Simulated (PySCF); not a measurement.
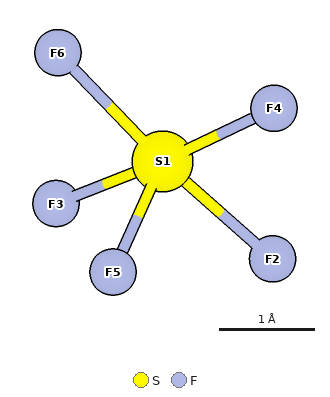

*The starting structure (ball-and-stick view, seen at an oblique angle; atoms are numbered from 1 in the order of the input).*

**SF5: geometry relaxation**

- system: SF5, multiplicity 2, SMILES F[S](F)(F)(F)F
- method: PBE0-D3(BJ)/def2-SVP geometry optimisation, gas phase (PySCF 2.14.0)

### Input file
```
{"job": {"xc": "PBE0", "basis": "def2-SVP", "d3": "d3bj", "grid": 1, "kind": "geom"}, "charge": 0, "multiplicity": 2}
S     -0.000682    -0.031670     0.144675
F     -1.619753    -0.185750    -0.349124
F     -0.465902     1.111798     1.313553
F      0.477053    -1.049501    -1.129326
F     -0.121886    -1.275469     1.202163
F      1.632045     0.246182     0.526721
```

The first line tells a small driver script what to run in PySCF; the rest is the geometry in Å.

Machine: 1 CPU thread, shared host.

Launch command:
```bash
OMP_NUM_THREADS=1 python <driver script> task.json out
```

### Output
```
step   0  E = -896.11496764  max force = 0.037894
step   1  E = -896.12500074  max force = 0.041620
step   2  E = -896.12379937  max force = 0.034821
step   3  E = -896.13091546  max force = 0.008733
step   4  E = -896.12796506  max force = 0.016212
step   5  E = -896.13109895  max force = 0.005857
step   6  E = -896.13162509  max force = 0.001523
step   7  E = -896.13165031  max force = 0.001033
step   8  E = -896.13166470  max force = 0.000651
step   9  E = -896.13167111  max force = 0.001008
step  10  E = -896.13169222  max force = 0.000852
step  11  E = -896.13172428  max force = 0.001084
step  12  E = -896.13173238  max force = 0.000531
step  13  E = -896.13173701  max force = 0.000096
optimisation converged
```

### Trajectory as extended XYZ (Å, eV, eV/Å), 14 frames, from step=0 to step=13
```
6
Properties=species:S:1:pos:R:3:forces:R:3 step=0 energy=-24384.53030
S    -0.0007   -0.0317    0.1447   -0.0976  -1.0057   0.8398
F    -1.6198   -0.1857   -0.3491    1.8194   0.0108   0.7173
F    -0.4659    1.1118    1.3135    0.5112  -1.4596  -1.1896
F     0.4770   -1.0495   -1.1293   -0.5545   0.9902   1.5834
F    -0.1219   -1.2755    1.2022    0.1949   1.9486  -1.6739
F     1.6321    0.2462    0.5267   -1.8733  -0.4843  -0.2771
6
Properties=species:S:1:pos:R:3:forces:R:3 step=1 energy=-24384.80332
S     0.0138    0.0113    0.1106   -0.2888  -0.0949   0.1172
F    -1.3757   -0.4663   -0.5889    0.0535   0.7268  -0.6621
F    -0.8243    0.9358    1.1557    0.1084   0.6288  -0.5443
F     0.8525   -0.9496   -0.8994   -0.0223   0.5434  -0.2539
F    -0.1615   -1.1502    1.0762    0.2427  -2.1402   1.7954
F     1.3969    0.4386    0.8516   -0.0934   0.3362  -0.4522
6
Properties=species:S:1:pos:R:3:forces:R:3 step=2 energy=-24384.77063
S    -0.0253   -0.0272    0.1463    1.5129   0.3084  -0.4142
F    -1.3946   -0.3765   -0.6613    0.0953  -0.4640   0.7405
F    -0.8439    0.9990    1.1066   -0.0891  -0.6779   0.1693
F     0.8142   -0.9546   -0.8875   -0.0299   0.1152  -0.4705
F    -0.0089   -1.2452    1.1426   -1.7906   0.0521   0.1186
F     1.3600    0.4243    0.8591    0.3014   0.6661  -0.1437
6
Properties=species:S:1:pos:R:3:forces:R:3 step=3 energy=-24384.96426
S    -0.0026   -0.0225    0.1404    0.3760  -0.0284  -0.0311
F    -1.3828   -0.4055   -0.6257    0.1356  -0.2250   0.2416
F    -0.8347    0.9708    1.1183    0.0930  -0.2444   0.0975
F     0.8411   -0.9335   -0.9071   -0.1394  -0.0046  -0.0077
F    -0.1097   -1.2386    1.1477   -0.3568   0.4491  -0.3328
F     1.3903    0.4490    0.8321   -0.1084   0.0533   0.0326
6
Properties=species:S:1:pos:R:3:forces:R:3 step=4 energy=-24384.88398
S    -0.0012   -0.0103    0.1316    0.1961  -0.1851   0.0648
F    -1.3439   -0.4788   -0.6437   -0.5876   0.6311   0.3445
F    -0.7603    0.9707    1.1734   -0.8336  -0.0053  -0.3997
F     0.7992   -0.9341   -0.9330    0.6166   0.1870   0.2492
F    -0.1599   -1.2072    1.1291    0.2075  -0.2414   0.1814
F     1.3677    0.4795    0.8483    0.4009  -0.3864  -0.4402
6
Properties=species:S:1:pos:R:3:forces:R:3 step=5 energy=-24384.96926
S     0.0007   -0.0176    0.1365    0.1772  -0.0354  -0.0263
F    -1.3625   -0.4417   -0.6323   -0.1741   0.1951   0.2605
F    -0.8009    0.9682    1.1434   -0.3012  -0.1149  -0.1558
F     0.8249   -0.9329   -0.9196    0.1910   0.0708   0.1508
F    -0.1421   -1.2219    1.1382    0.0180   0.0794  -0.0657
F     1.3814    0.4656    0.8394    0.0891  -0.1950  -0.1635
6
Properties=species:S:1:pos:R:3:forces:R:3 step=6 energy=-24384.98357
S     0.0045   -0.0176    0.1356    0.0154   0.0147  -0.0246
F    -1.3719   -0.4291   -0.6151   -0.0225   0.0448   0.0268
F    -0.8185    0.9599    1.1324   -0.0318   0.0033  -0.0353
F     0.8397   -0.9302   -0.9135   -0.0049   0.0145   0.0561
F    -0.1438   -1.2194    1.1359    0.0783  -0.0078  -0.0015
F     1.3917    0.4563    0.8304   -0.0345  -0.0694  -0.0214
6
Properties=species:S:1:pos:R:3:forces:R:3 step=7 energy=-24384.98426
S     0.0035   -0.0179    0.1358    0.0509   0.0006  -0.0250
F    -1.3779   -0.4218   -0.6097    0.0094  -0.0181   0.0335
F    -0.8185    0.9633    1.1300    0.0127  -0.0292   0.0118
F     0.8353   -0.9320   -0.9132   -0.0251  -0.0013  -0.0037
F    -0.1345   -1.2221    1.1367   -0.0259   0.0531  -0.0240
F     1.3938    0.4502    0.8261   -0.0220  -0.0051   0.0073
6
Properties=species:S:1:pos:R:3:forces:R:3 step=8 energy=-24384.98465
S     0.0044   -0.0173    0.1343    0.0003   0.0115   0.0090
F    -1.3809   -0.4202   -0.6034    0.0023  -0.0089  -0.0035
F    -0.8132    0.9626    1.1326    0.0103   0.0201   0.0031
F     0.8297   -0.9340   -0.9165   -0.0136  -0.0025  -0.0112
F    -0.1346   -1.2179    1.1367   -0.0094  -0.0335   0.0079
F     1.3962    0.4465    0.8220    0.0101   0.0132  -0.0053
6
Properties=species:S:1:pos:R:3:forces:R:3 step=9 energy=-24384.98483
S     0.0047   -0.0167    0.1345   -0.0309  -0.0147  -0.0149
F    -1.3850   -0.4188   -0.5945   -0.0165   0.0189  -0.0238
F    -0.8050    0.9672    1.1352    0.0112   0.0042   0.0097
F     0.8212   -0.9363   -0.9202    0.0112   0.0023  -0.0209
F    -0.1348   -1.2191    1.1347    0.0144  -0.0100   0.0519
F     1.4005    0.4434    0.8160    0.0104  -0.0007  -0.0019
6
Properties=species:S:1:pos:R:3:forces:R:3 step=10 energy=-24384.98540
S     0.0044   -0.0173    0.1340   -0.0438  -0.0171   0.0115
F    -1.3960   -0.4108   -0.5795   -0.0206   0.0227  -0.0097
F    -0.7863    0.9732    1.1435   -0.0029   0.0010   0.0013
F     0.8015   -0.9420   -0.9307    0.0219  -0.0064   0.0007
F    -0.1322   -1.2177    1.1387    0.0226   0.0114   0.0058
F     1.4103    0.4344    0.7998    0.0228  -0.0116  -0.0095
6
Properties=species:S:1:pos:R:3:forces:R:3 step=11 energy=-24384.98627
S     0.0026   -0.0185    0.1323   -0.0457  -0.0204   0.0557
F    -1.4350   -0.3779   -0.5233   -0.0063   0.0264   0.0070
F    -0.7215    0.9941    1.1699   -0.0242  -0.0106  -0.0105
F     0.7326   -0.9637   -0.9618    0.0351  -0.0154   0.0193
F    -0.1216   -1.2129    1.1479    0.0083   0.0341  -0.0518
F     1.4445    0.3986    0.7408    0.0328  -0.0140  -0.0197
6
Properties=species:S:1:pos:R:3:forces:R:3 step=12 energy=-24384.98650
S     0.0029   -0.0183    0.1331   -0.0144  -0.0067   0.0228
F    -1.4267   -0.3816   -0.5377   -0.0012   0.0081   0.0037
F    -0.7373    0.9888    1.1646   -0.0023  -0.0040  -0.0032
F     0.7495   -0.9599   -0.9536    0.0084  -0.0095   0.0087
F    -0.1250   -1.2139    1.1453   -0.0028   0.0135  -0.0273
F     1.4383    0.4047    0.7542    0.0122  -0.0014  -0.0047
6
Properties=species:S:1:pos:R:3:forces:R:3 step=13 energy=-24384.98662
S     0.0031   -0.0183    0.1334    0.0011   0.0025   0.0033
F    -1.4286   -0.3757   -0.5362    0.0017   0.0026  -0.0016
F    -0.7330    0.9901    1.1662    0.0027  -0.0007   0.0001
F     0.7464   -0.9626   -0.9537   -0.0013  -0.0035   0.0018
F    -0.1275   -1.2140    1.1440   -0.0049   0.0002  -0.0046
F     1.4412    0.4002    0.7521    0.0008  -0.0012   0.0011
```

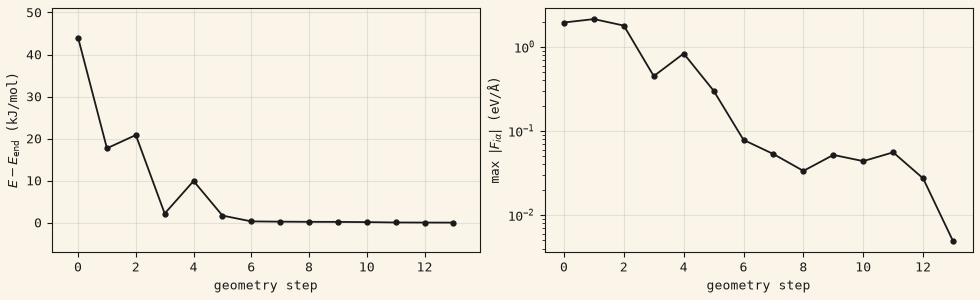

*Progress of the relaxation, step by step (steps are counted from 0).*

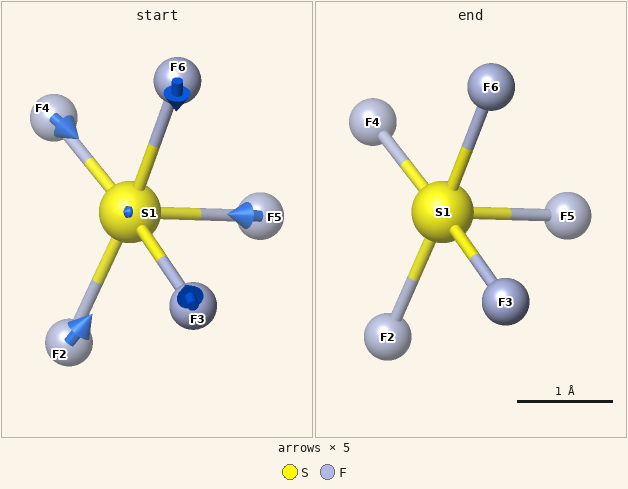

*Before (left) and after (right) the relaxation, at one scale (ball-and-stick view, seen at a tilt). The blue arrows give the displacements, magnified 5 times.*

Over 13 geometry steps the energy falls by 44.0 kJ/mol. The largest force component goes from 1.9 to 0.0049 eV/Å. The atom that moves furthest after the best rigid fit is F5 (0.083 Å). By element the largest moves are F 0.083 Å, S 0.017 Å. Among the contacts that change: S1–F2 1.700 → 1.620 Å, S1–F5 1.637 → 1.571 Å. Among the angles that change: F2–S1–F6 174.4° → 177.2°. (Atoms are counted from 1 in the order of the input.)

### Summary

| quantity | value |
| --- | --- |
| outcome | converged |
| total energy | −896.131737 hartree |
| ⟨S²⟩ | 0.754 |
| dipole moment | 0.54 D |
| point group | C4v |
| wall time | 99 s |
| peak memory | 0.39 GiB |

Hardware used: one thread of Arm Neoverse N1. The machine was shared with other jobs.
